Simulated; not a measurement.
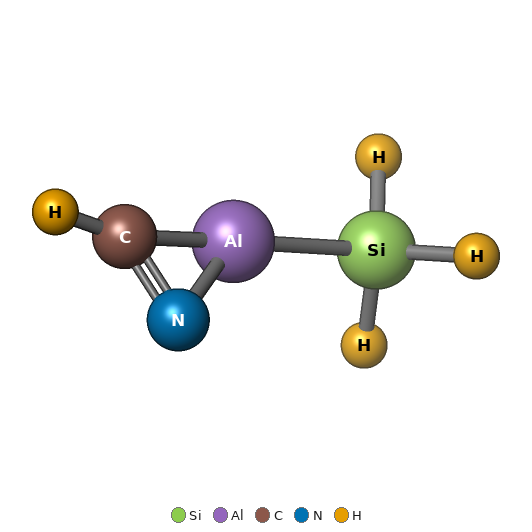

Ball-and-stick drawing of a structure. Double and triple bonds are drawn as two and three sticks.

The computed structure is the end point of a PBE0-D4/def2-TZVP optimisation. No frequency run is at hand to confirm it as a minimum.

> Give the formula.

CH4AlNSi, 8 atoms: 1 carbon, 4 hydrogen, 1 aluminium, 1 nitrogen and 1 silicon.

> Give a SMILES string for it.

[SiH3][Al]1[CH]=[N]1

More results for the same structure follow; atom numbers are the same in all pictures, views and colours differ.

Geometry

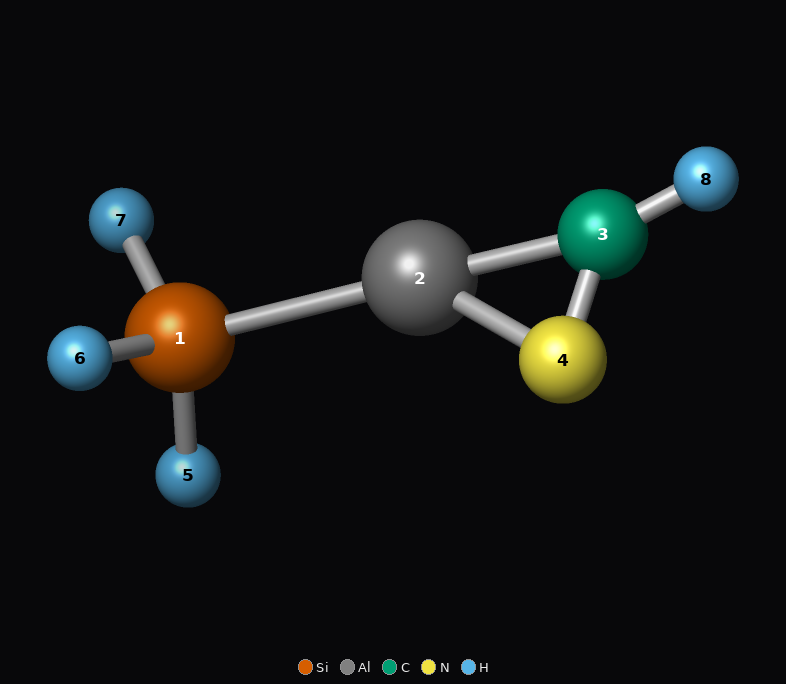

Atoms carry their numbers in the input. No frequency run is at hand to confirm it as a minimum.

Give the bond lengths.

```json
{"bond": "Si1–Al2", "length (Å)": "2.422"}
{"bond": "Si1–H5", "length (Å)": "1.487"}
{"bond": "Si1–H6", "length (Å)": "1.487"}
{"bond": "Si1–H7", "length (Å)": "1.485"}
{"bond": "Al2–C3", "length (Å)": "1.847"}
{"bond": "Al2–N4", "length (Å)": "1.855"}
{"bond": "C3–N4", "length (Å)": "1.281"}
{"bond": "C3–H8", "length (Å)": "1.098"}
```

Dipole moment

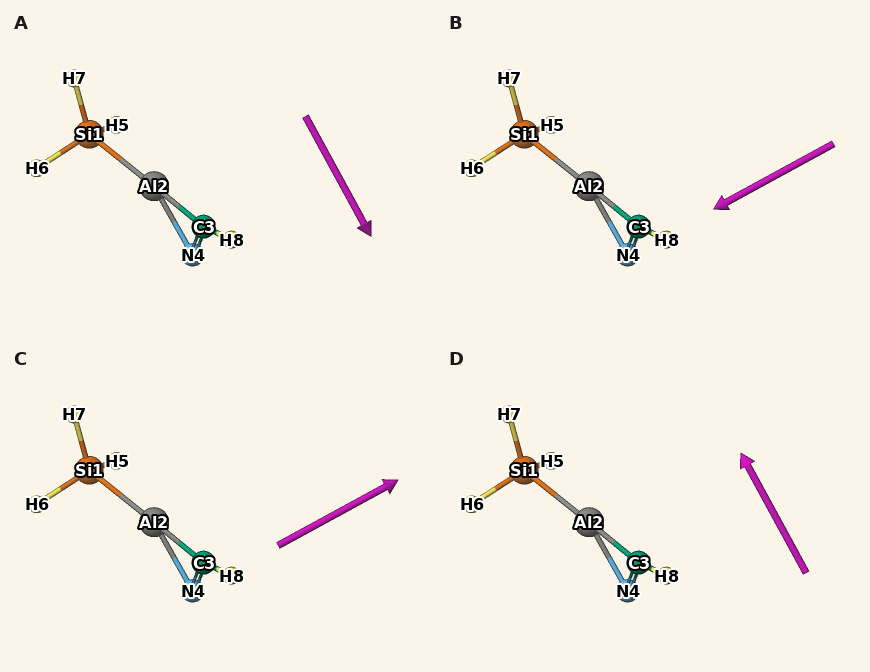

The same molecule four times, each with an arrow. No frequency run is at hand to confirm it as a minimum. Method: RKS PBE0-D4/def2-TZVP.

> Which arrow points along the dipole moment, from the negative to the positive end?

D. The dipole moment is 2.68 D; it points from the side of N4, H8 to the side of H7 (the outermost atoms at the two ends).

Charges

The questions are on Mulliken charges. No frequency run is at hand to confirm it as a minimum. Level of theory: RKS PBE0-D4/def2-TZVP.

> Which atom carries the highest charge (most positive or least negative)?

Al2 (0.30 e).

> And the lowest?

N4 (−0.29 e).

List the Mulliken charges.

```csv
atom,value (e)
Si1,−0.06
Al2,0.30
C3,−0.09
N4,−0.29
H5,0.01
H6,0.01
H7,0.00
H8,0.13
```

Electronic properties

No frequency run is at hand to confirm it as a minimum. Properties computed with RKS PBE0-D4/def2-TZVPP.

> Give the HOMO–LUMO gap at this level.

3.81 eV.

> Give the HOMO energy (Kohn–Sham orbital) at this level.

−5.48 eV.

> Estimate the dispersion correction.

−12.3 kJ/mol.

Mulliken values depend strongly on the basis set and can even reverse the polarity of a bond.

Wall time of the runs with 8 atoms in the input: PBE0-D4/def2-TZVPP, 2.6 s; PBE0-D4/def2-TZVP relaxation, 1.7 min. They ran on 2 threads of Arm Neoverse V2. Launch command: `dft run in.yaml --threads 2 --pin off --events-out ev --progress --plain --max-ram 4352MiB`. This isn't a like-for-like benchmark. The hosts were shared, and the program was a development build.
